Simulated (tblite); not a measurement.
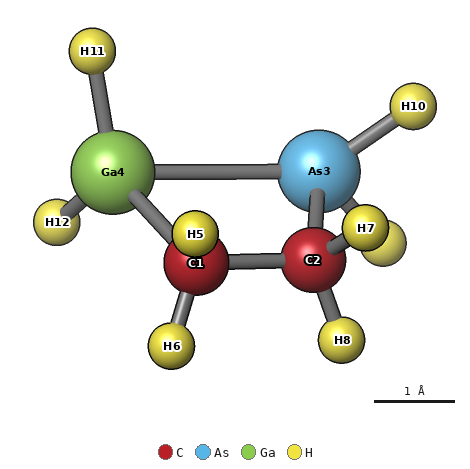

**Figure 1.** The structure as given in the input (ball-and-stick view, seen at a tilt; atoms are numbered from 1 in the order of the input). Sticks mark near contacts.

**Run report: C₂H₈AsGa, molecular dynamics (part 1 of 3)**

C₂H₈AsGa, SMILES [CH2]1C[AsH2+][GaH2-]1, computed with GFN1-xTB, R-SCC (tblite 0.8.0).

The geometry was optimised with GFN1-xTB.

The input (job.py):
```python
import json
import numpy as np
from ase.io import read
from tblite.ase import TBLite
from ase.units import Debye
from ase import units
from ase.md.velocitydistribution import MaxwellBoltzmannDistribution, Stationary, ZeroRotation
from ase.md.bussi import Bussi

molecule = read("molecule.xyz")
start = molecule.get_positions()

molecule.calc = TBLite(method="GFN1-xTB", charge=0, multiplicity=1, verbosity=0)
MaxwellBoltzmannDistribution(molecule, temperature_K=300, rng=np.random.default_rng(997))
Stationary(molecule)
ZeroRotation(molecule)
dyn = Bussi(molecule, timestep=0.25 * units.fs, temperature_K=300, taut=100 * units.fs, rng=np.random.default_rng(997), trajectory="md.traj", logfile="-", loginterval=10)
dyn.run(400)
print(f"Potential energy: {molecule.get_potential_energy():.6f} eV")
print(f"Dipole: {np.linalg.norm(molecule.get_dipole_moment()) / Debye:.4f} D")
print("Charges:", np.round(molecule.get_charges(), 4))
print("Final positions (angstrom):")
for a in molecule:
    print(f"{a.symbol:<2} {a.x:12.6f} {a.y:12.6f} {a.z:12.6f}")
json.dump(dict(energy=molecule.get_potential_energy(), forces=molecule.get_forces().tolist(), dipole=molecule.get_dipole_moment().tolist(), charges=molecule.get_charges().tolist(),
               symbols=molecule.get_chemical_symbols(), start=start.tolist(), final=molecule.positions.tolist()), open("results.json", "w"))
```

File molecule.xyz:
```
12

C     -1.016202     0.421426    -0.667212
C      0.339918     1.017194    -0.187152
As     1.318263    -0.385824     0.802656
Ga    -1.027041    -1.505719     0.009437
H     -1.070464     0.530333    -1.759106
H     -1.825190     1.055422    -0.279192
H      0.925061     1.367863    -1.039130
H      0.169989     1.889456     0.446487
H      1.721268     0.412360     1.985946
H      2.652550    -0.215367     0.177731
H     -0.522733    -2.694584    -0.877218
H     -1.665419    -1.892560     1.386764
```

Machine: 1 thread of Arm Neoverse V2, 128 GiB of memory available, shared host.

Run as:
```bash
python job.py
```

The program's output:
```
Time[ps]      Etot[eV]     Epot[eV]     Ekin[eV]    T[K]
0.0000        -331.5632    -331.9969       0.4337   279.6
0.0025        -331.5782    -331.8756       0.2974   191.7
0.0050        -331.6161    -331.7979       0.1817   117.2
0.0075        -331.5993    -331.7476       0.1483    95.6
0.0100        -331.5961    -331.8054       0.2093   134.9
0.0125        -331.5989    -331.8333       0.2344   151.1
0.0150        -331.6255    -331.8006       0.1752   112.9
0.0175        -331.6244    -331.8136       0.1893   122.0
0.0200        -331.6223    -331.7428       0.1205    77.7
0.0225        -331.6203    -331.7968       0.1765   113.8
0.0250        -331.5825    -331.8258       0.2433   156.8
0.0275        -331.5995    -331.9070       0.3075   198.3
0.0300        -331.5751    -331.8561       0.2809   181.1
0.0325        -331.5655    -331.7812       0.2156   139.0
0.0350        -331.5586    -331.7882       0.2296   148.0
0.0375        -331.5255    -331.7699       0.2444   157.6
0.0400        -331.5400    -331.8276       0.2876   185.4
0.0425        -331.5228    -331.7731       0.2503   161.3
0.0450        -331.5017    -331.7920       0.2903   187.2
0.0475        -331.4712    -331.6774       0.2062   133.0
0.0500        -331.4460    -331.6618       0.2158   139.1
0.0525        -331.4613    -331.6926       0.2312   149.1
0.0550        -331.4694    -331.7767       0.3073   198.1
0.0575        -331.4628    -331.7922       0.3295   212.4
0.0600        -331.4456    -331.6607       0.2151   138.7
0.0625        -331.4491    -331.7273       0.2781   179.3
0.0650        -331.4647    -331.7246       0.2599   167.5
0.0675        -331.4500    -331.8176       0.3677   237.0
0.0700        -331.4334    -331.7515       0.3181   205.1
0.0725        -331.4228    -331.7182       0.2955   190.5
0.0750        -331.4249    -331.5909       0.1660   107.0
0.0775        -331.4168    -331.5282       0.1114    71.8
0.0800        -331.3897    -331.6709       0.2812   181.3
0.0825        -331.3857    -331.6778       0.2920   188.3
0.0850        -331.4019    -331.7413       0.3394   218.8
0.0875        -331.4165    -331.5906       0.1741   112.2
0.0900        -331.4085    -331.6472       0.2387   153.9
0.0925        -331.4061    -331.6869       0.2809   181.1
0.0950        -331.4207    -331.7358       0.3152   203.2
0.0975        -331.4032    -331.7259       0.3227   208.1
0.1000        -331.3972    -331.6526       0.2554   164.7
Potential energy: -331.652611 eV
Dipole: 1.9111 D
Charges: [-1.846e-01 -7.550e-02  1.078e-01  2.998e-01  3.340e-02  2.220e-02
  2.450e-02  2.640e-02  1.000e-04  6.700e-03 -1.373e-01 -1.235e-01]
Final positions (angstrom):
C     -0.938328     0.352333    -0.625002
C      0.357703     1.054958    -0.179962
As     1.395541    -0.360622     0.777001
Ga    -1.111191    -1.531610     0.010836
H     -0.834378     0.414100    -1.704132
H     -1.843627     1.060245    -0.441445
H      0.969130     1.486668    -0.959109
H      0.210034     1.896790     0.482353
H      0.585535    -0.176711     2.047750
H      2.435390     0.516200     1.390607
H     -0.448464    -2.642728    -0.946749
H     -1.751604    -1.810645     1.394490
```

Trajectory as extended XYZ (Å, eV, eV/Å), 38 of the 41 frames kept, from step=0 to step=400:
```
12
Properties=species:S:1:pos:R:3:forces:R:3 step=0 time_fs=0.0 energy=-331.99688 temperature=279.6
C    -1.0162    0.4214   -0.6672    0.0009   0.0035  -0.0007
C     0.3399    1.0172   -0.1872   -0.0005  -0.0022   0.0005
As    1.3183   -0.3858    0.8027   -0.0036   0.0036  -0.0028
Ga   -1.0270   -1.5057    0.0094    0.0021  -0.0008   0.0012
H    -1.0705    0.5303   -1.7591   -0.0013  -0.0012  -0.0010
H    -1.8252    1.0554   -0.2792   -0.0019  -0.0007   0.0003
H     0.9251    1.3679   -1.0391    0.0013  -0.0016   0.0043
H     0.1700    1.8895    0.4465    0.0037  -0.0029  -0.0004
H     1.7213    0.4124    1.9860    0.0013   0.0000  -0.0031
H     2.6526   -0.2154    0.1777   -0.0018   0.0016   0.0023
H    -0.5227   -2.6946   -0.8772    0.0010  -0.0002  -0.0021
H    -1.6654   -1.8926    1.3868   -0.0011   0.0009   0.0016
12
Properties=species:S:1:pos:R:3:forces:R:3 step=10 time_fs=2.5 energy=-331.87556 temperature=191.7
C    -1.0149    0.4289   -0.6801    0.7530  -1.2146  -0.6443
C     0.3388    1.0125   -0.1784   -0.0229   0.5664  -0.7853
As    1.3214   -0.3862    0.8032    0.1752   0.2269   0.0221
Ga   -1.0282   -1.5069    0.0122    0.2452  -0.0554  -0.9016
H    -1.1143    0.5014   -1.7930    0.3211   0.1211   0.5976
H    -1.8006    1.0154   -0.2969   -1.1701   0.9492   0.5608
H     0.8512    1.4085   -1.0720    0.2724  -0.3086   0.3615
H     0.1923    1.9079    0.4351   -0.1546  -0.1842   0.0982
H     1.7004    0.4108    2.0166   -0.1069  -0.1363  -0.2043
H     2.6687   -0.1667    0.2089   -0.0656  -0.0599   0.0203
H    -0.5855   -2.6932   -0.9875   -0.0886   0.3080   0.4200
H    -1.6766   -1.8602    1.3497   -0.1582  -0.2127   0.4550
12
Properties=species:S:1:pos:R:3:forces:R:3 step=20 time_fs=5.0 energy=-331.79787 temperature=117.2
C    -1.0110    0.4310   -0.6947   -0.4125  -0.7842   0.4572
C     0.3376    1.0107   -0.1737   -0.1861   0.7862  -1.0804
As    1.3244   -0.3864    0.8037    0.2366   0.3155  -0.0545
Ga   -1.0292   -1.5080    0.0142    0.2296  -0.0283  -1.2685
H    -1.1385    0.4811   -1.7949    0.4398   0.2774   0.3426
H    -1.8322    1.0227   -0.2876   -0.1663   0.2435   0.0515
H     0.7969    1.4305   -1.0842    0.5989  -0.3923   0.3636
H     0.2049    1.9154    0.4299   -0.2548  -0.2442   0.1915
H     1.6745    0.4019    2.0349   -0.1464  -0.1561  -0.2324
H     2.6804   -0.1237    0.2398   -0.0960  -0.1091   0.0199
H    -0.6502   -2.6751   -1.0693   -0.0773   0.3822   0.6579
H    -1.6958   -1.8411    1.3389   -0.1655  -0.2907   0.5517
12
Properties=species:S:1:pos:R:3:forces:R:3 step=30 time_fs=7.5 energy=-331.74756 temperature=95.6
C    -1.0090    0.4290   -0.7067   -1.3678  -0.1296   1.9334
C     0.3355    1.0126   -0.1743   -0.4016   0.5292  -0.8054
As    1.3277   -0.3863    0.8041    0.1379   0.2568  -0.2516
Ga   -1.0300   -1.5091    0.0150   -0.0741   0.0589  -0.9516
H    -1.1370    0.4773   -1.7792    0.3498   0.3534  -0.4406
H    -1.8740    1.0450   -0.2751    0.9139  -0.5108  -0.5044
H     0.7790    1.4301   -1.0763    0.8483  -0.2145   0.0272
H     0.2024    1.9088    0.4360   -0.2802  -0.1609   0.2275
H     1.6405    0.3844    2.0399   -0.1224  -0.0570  -0.0667
H     2.6866   -0.0876    0.2715   -0.0635  -0.1313  -0.0050
H    -0.7184   -2.6354   -1.1117    0.0092   0.2173   0.6528
H    -1.7235   -1.8388    1.3591    0.0505  -0.2116   0.1845
12
Properties=species:S:1:pos:R:3:forces:R:3 step=40 time_fs=10.0 energy=-331.80543 temperature=134.9
C    -1.0134    0.4262   -0.7098   -0.9758  -0.0795   1.7368
C     0.3313    1.0173   -0.1789   -0.3818   0.1765  -0.4462
As    1.3311   -0.3860    0.8043   -0.0688   0.1135  -0.4858
Ga   -1.0308   -1.5102    0.0151   -0.4275   0.2781  -0.3275
H    -1.1142    0.4939   -1.7853    0.2547   0.2460  -0.4061
H    -1.8680    1.0415   -0.2895    0.7095  -0.3510  -0.4076
H     0.8101    1.4165   -1.0651    0.7134  -0.0487  -0.0529
H     0.1833    1.8925    0.4553   -0.2056  -0.0562   0.1070
H     1.5984    0.3633    2.0415   -0.0677   0.0868   0.1837
H     2.6893   -0.0585    0.3034    0.0155  -0.1204  -0.0347
H    -0.7872   -2.5827   -1.1168    0.1406  -0.1629   0.3765
H    -1.7487   -1.8491    1.3907    0.2936  -0.0822  -0.2433
12
Properties=species:S:1:pos:R:3:forces:R:3 step=50 time_fs=12.5 energy=-331.83330 temperature=151.1
C    -1.0221    0.4227   -0.7050    0.5984  -0.6069   0.0013
C     0.3254    1.0229   -0.1859   -0.0015  -0.0132  -0.2701
As    1.3344   -0.3856    0.8042   -0.2649   0.0309  -0.5452
Ga   -1.0320   -1.5110    0.0149   -0.6410   0.5972   0.2601
H    -1.0764    0.5242   -1.8112    0.1362  -0.0322   0.4209
H    -1.8257    1.0215   -0.3252   -0.6275   0.6254   0.2457
H     0.8812    1.3991   -1.0546    0.1143  -0.0355   0.3076
H     0.1525    1.8725    0.4802   -0.0425   0.0005  -0.1344
H     1.5524    0.3468    2.0532   -0.0268   0.1312   0.2734
H     2.6928   -0.0365    0.3334    0.0813  -0.0840  -0.0380
H    -0.8476   -2.5404   -1.1004    0.2656  -0.6305  -0.0819
H    -1.7570   -1.8645    1.4088    0.4084   0.0170  -0.4395
12
Properties=species:S:1:pos:R:3:forces:R:3 step=60 time_fs=15.0 energy=-331.80064 temperature=112.9
C    -1.0281    0.4165   -0.6998    1.2325  -0.4258  -0.7544
C     0.3197    1.0283   -0.1939    0.3638  -0.2573   0.1246
As    1.3375   -0.3852    0.8037   -0.3757   0.0809  -0.3415
Ga   -1.0337   -1.5114    0.0149   -0.6488   0.7105   0.3932
H    -1.0322    0.5522   -1.8154   -0.0898  -0.2687   0.6400
H    -1.8159    1.0346   -0.3483   -0.9149   0.8034   0.3901
H     0.9575    1.3805   -1.0279   -0.4497   0.0391   0.4069
H     0.1200    1.8532    0.4972    0.1273   0.0820  -0.2881
H     1.5057    0.3376    2.0791   -0.0032   0.0253   0.0932
H     2.7007   -0.0199    0.3606    0.0791  -0.0409  -0.0040
H    -0.8914   -2.5344   -1.0881    0.3149  -0.7995  -0.3110
H    -1.7420   -1.8788    1.4024    0.3644   0.0510  -0.3489
12
Properties=species:S:1:pos:R:3:forces:R:3 step=80 time_fs=20.0 energy=-331.74275 temperature=77.7
C    -1.0276    0.4055   -0.6957   -0.2306   1.2455   0.6679
C     0.3138    1.0326   -0.2035    0.1909  -0.8560   1.3710
As    1.3424   -0.3842    0.8020   -0.4275   0.1938   0.0624
Ga   -1.0384   -1.5105    0.0153   -0.2017   0.0641  -0.9315
H    -0.9752    0.5575   -1.7620   -0.3437  -0.2628  -0.7863
H    -1.8655    1.1197   -0.3613    0.9156  -0.8944  -0.3085
H     1.0246    1.3654   -0.9401   -0.2871   0.3837  -0.6416
H     0.0849    1.8400    0.4851    0.2069   0.3014  -0.0426
H     1.4190    0.3166    2.1293    0.0715  -0.1651  -0.2826
H     2.7248    0.0063    0.4146   -0.0653   0.0212   0.0839
H    -0.9211   -2.6370   -1.0984    0.2346   0.0745   0.3249
H    -1.6620   -1.9010    1.3530   -0.0637  -0.1061   0.4829
12
Properties=species:S:1:pos:R:3:forces:R:3 step=90 time_fs=22.5 energy=-331.79681 temperature=113.8
C    -1.0275    0.4076   -0.6908    0.4702   0.6227  -0.2344
C     0.3128    1.0292   -0.1998    0.3891  -0.5343   1.2008
As    1.3443   -0.3835    0.8012   -0.4450   0.1267  -0.0316
Ga   -1.0412   -1.5098    0.0146   -0.0605  -0.1973  -1.2091
H    -0.9749    0.5348   -1.7775   -0.2885  -0.3109  -0.2587
H    -1.8315    1.1051   -0.3875    0.1200  -0.2814   0.0396
H     1.0244    1.3862   -0.9334   -0.3873   0.1974  -0.5767
H     0.0857    1.8568    0.4696    0.1702   0.1591   0.0320
H     1.3806    0.2936    2.1342    0.0986  -0.1019  -0.1929
H     2.7336    0.0205    0.4479   -0.0983   0.0466   0.0891
H    -0.9134   -2.6978   -1.0863    0.1861   0.4051   0.4958
H    -1.6196   -1.9183    1.3561   -0.1546  -0.1319   0.6461
12
Properties=species:S:1:pos:R:3:forces:R:3 step=100 time_fs=25.0 energy=-331.82578 temperature=156.8
C    -1.0246    0.4129   -0.6868    1.6341  -0.7312  -1.4016
C     0.3139    1.0229   -0.1895    0.7202   0.1996   0.4709
As    1.3460   -0.3826    0.8003   -0.4549  -0.0245  -0.3032
Ga   -1.0442   -1.5092    0.0128   -0.1173  -0.3856  -0.7450
H    -0.9922    0.4911   -1.8096   -0.1205  -0.2516   0.6145
H    -1.7906    1.0750   -0.4125   -1.3011   0.9334   0.5547
H     0.9992    1.4201   -0.9603   -0.6099  -0.2163  -0.0565
H     0.0973    1.8842    0.4542    0.1142  -0.1522   0.0250
H     1.3449    0.2627    2.1281    0.0917   0.0489   0.0703
H     2.7373    0.0389    0.4896   -0.0682   0.0759   0.0601
H    -0.8932   -2.7397   -1.0430    0.1448   0.4895   0.4373
H    -1.5822   -1.9445    1.3974   -0.0331   0.0141   0.2736
12
Properties=species:S:1:pos:R:3:forces:R:3 step=110 time_fs=27.5 energy=-331.90700 temperature=198.3
C    -1.0147    0.4154   -0.6888    0.4612  -0.3959  -0.6976
C     0.3183    1.0173   -0.1768    0.5749   0.6395  -0.1765
As    1.3474   -0.3817    0.7991   -0.4187  -0.1588  -0.5005
Ga   -1.0474   -1.5089    0.0104   -0.2153  -0.3687   0.0318
H    -1.0165    0.4335   -1.8102    0.0842   0.0022   0.5802
H    -1.8128    1.0884   -0.4100   -0.4285   0.2270   0.2004
H     0.9405    1.4425   -0.9922   -0.3426  -0.4193   0.1733
H     0.1154    1.9036    0.4409    0.0172  -0.3062   0.1244
H     1.3144    0.2343    2.1258    0.0530   0.1618   0.2720
H     2.7371    0.0618    0.5349   -0.0095   0.1011   0.0165
H    -0.8643   -2.7541   -0.9747    0.1315   0.3127   0.1769
H    -1.5466   -1.9698    1.4546    0.0926   0.2046  -0.2009
12
Properties=species:S:1:pos:R:3:forces:R:3 step=120 time_fs=30.0 energy=-331.85609 temperature=181.1
C    -1.0026    0.4160   -0.6940   -1.1443   0.2592   1.0342
C     0.3256    1.0147   -0.1648    0.0517   0.5101  -0.5105
As    1.3485   -0.3809    0.7976   -0.3117  -0.1639  -0.4037
Ga   -1.0508   -1.5090    0.0080   -0.2667  -0.0808   0.7516
H    -1.0363    0.3754   -1.7804    0.2321   0.2566  -0.3258
H    -1.8597    1.1150   -0.3957    0.9142  -0.8104  -0.3105
H     0.8625    1.4416   -1.0163    0.3120  -0.2739  -0.0305
H     0.1346    1.9062    0.4355   -0.0965  -0.1746   0.3160
H     1.2867    0.2147    2.1385    0.0103   0.1357   0.1848
H     2.7361    0.0910    0.5816    0.0193   0.1044  -0.0191
H    -0.8269   -2.7508   -0.8957    0.1633  -0.0890  -0.2220
H    -1.5056   -1.9832    1.5013    0.1164   0.3265  -0.4644
12
Properties=species:S:1:pos:R:3:forces:R:3 step=130 time_fs=32.5 energy=-331.78115 temperature=139.0
C    -0.9952    0.4175   -0.6946   -1.3368  -0.0731   1.6361
C     0.3334    1.0146   -0.1549   -0.3568   0.2638  -0.7372
As    1.3493   -0.3803    0.7957   -0.1295  -0.0647  -0.1081
Ga   -1.0545   -1.5091    0.0062   -0.2302   0.2214   1.1261
H    -1.0429    0.3304   -1.7664    0.3269   0.3945  -0.6895
H    -1.8600    1.0993   -0.3972    0.8735  -0.6912  -0.3179
H     0.7999    1.4244   -1.0423    0.7779  -0.0484  -0.1036
H     0.1490    1.8983    0.4483   -0.1411  -0.0116   0.3357
H     1.2590    0.2023    2.1618   -0.0160   0.0211  -0.0979
H     2.7360    0.1271    0.6288   -0.0194   0.0712  -0.0406
H    -0.7784   -2.7525   -0.8274    0.2045  -0.4313  -0.5317
H    -1.4568   -1.9778    1.5225    0.0470   0.3483  -0.4716
12
Properties=species:S:1:pos:R:3:forces:R:3 step=140 time_fs=35.0 energy=-331.78817 temperature=148.0
C    -0.9939    0.4182   -0.6878    0.0333  -1.3622   0.3208
C     0.3396    1.0159   -0.1487   -0.4341   0.3103  -1.0142
As    1.3500   -0.3797    0.7936    0.0848   0.0290   0.1322
Ga   -1.0584   -1.5090    0.0053   -0.0180   0.1030   0.8983
H    -1.0301    0.3087   -1.7869    0.3689   0.4955   0.1710
H    -1.8153    1.0476   -0.4151   -0.6174   0.5337   0.1774
H     0.7809    1.4031   -1.0716    0.7382   0.0124   0.3578
H     0.1555    1.8885    0.4796   -0.0806  -0.0627   0.0383
H     1.2301    0.1912    2.1798   -0.0319  -0.0664  -0.2997
H     2.7345    0.1677    0.6738   -0.0966   0.0119  -0.0590
H    -0.7177   -2.7775   -0.7885    0.1352  -0.2716  -0.4749
H    -1.4051   -1.9519    1.5167   -0.0818   0.2673  -0.2481
12
Properties=species:S:1:pos:R:3:forces:R:3 step=150 time_fs=37.5 energy=-331.76989 temperature=157.6
C    -0.9924    0.4122   -0.6787    0.9431  -1.7485  -0.6601
C     0.3439    1.0190   -0.1473   -0.4299   0.2445  -0.9209
As    1.3509   -0.3790    0.7916    0.2705   0.0517   0.2033
Ga   -1.0626   -1.5089    0.0051    0.3439  -0.3097   0.2745
H    -0.9943    0.3157   -1.8006    0.2280   0.4755   0.7195
H    -1.8024    1.0225   -0.4246   -1.3245   1.1012   0.3928
H     0.8056    1.3813   -1.0816    0.4743   0.0870   0.6968
H     0.1576    1.8741    0.5154    0.0003  -0.1147  -0.3054
H     1.1971    0.1756    2.1816   -0.0539  -0.0788  -0.2838
H     2.7270    0.2120    0.7183   -0.1487  -0.0463  -0.0847
H    -0.6451   -2.8195   -0.7754   -0.0654   0.2333  -0.1901
H    -1.3549   -1.9079    1.4958   -0.2376   0.1048   0.1581
12
Properties=species:S:1:pos:R:3:forces:R:3 step=160 time_fs=40.0 energy=-331.82761 temperature=185.4
C    -0.9874    0.3984   -0.6718   -0.4121   0.0034  -0.0959
C     0.3463    1.0231   -0.1501   -0.4652  -0.2132  -0.3341
As    1.3520   -0.3782    0.7896    0.3682  -0.0118   0.1132
Ga   -1.0667   -1.5090    0.0052    0.6578  -0.6357  -0.2343
H    -0.9445    0.3504   -1.7774   -0.0305   0.3031   0.2413
H    -1.8527    1.0505   -0.4156    0.4496  -0.2322  -0.1323
H     0.8596    1.3644   -1.0539    0.2591   0.2514   0.4170
H     0.1593    1.8538    0.5358    0.0104   0.0747  -0.3507
H     1.1599    0.1552    2.1676   -0.0876  -0.0241  -0.0633
H     2.7108    0.2550    0.7591   -0.1260  -0.0738  -0.1088
H    -0.5740   -2.8498   -0.7736   -0.2711   0.6064   0.0399
H    -1.3171   -1.8562    1.4834   -0.3528  -0.0481   0.5079
12
Properties=species:S:1:pos:R:3:forces:R:3 step=170 time_fs=42.5 energy=-331.77310 temperature=161.3
C    -0.9840    0.3844   -0.6655   -0.8591   1.1306   0.4144
C     0.3463    1.0261   -0.1546   -0.3781  -0.7102   0.2982
As    1.3534   -0.3775    0.7877    0.3524  -0.1071  -0.0061
Ga   -1.0701   -1.5097    0.0050    0.7978  -0.7791  -0.2160
H    -0.8969    0.4026   -1.7425   -0.2366   0.0612  -0.6322
H    -1.8814    1.0687   -0.4124    1.2162  -0.8356  -0.2836
H     0.9287    1.3624   -1.0028    0.0510   0.3290  -0.0835
H     0.1613    1.8388    0.5363   -0.0497   0.3557  -0.1298
H     1.1179    0.1337    2.1503   -0.1132   0.0393   0.1985
H     2.6877    0.2933    0.7931   -0.0273  -0.0594  -0.1100
H    -0.5197   -2.8447   -0.7701   -0.3886   0.6692   0.1290
H    -1.3004   -1.8075    1.4995   -0.3647  -0.0935   0.4212
```

Time and hardware: the tblite run behind this (12 atoms in its input) took 2.5 s of wall time on one thread of Arm Neoverse V2. The machine was shared with other jobs, which can slow a run.
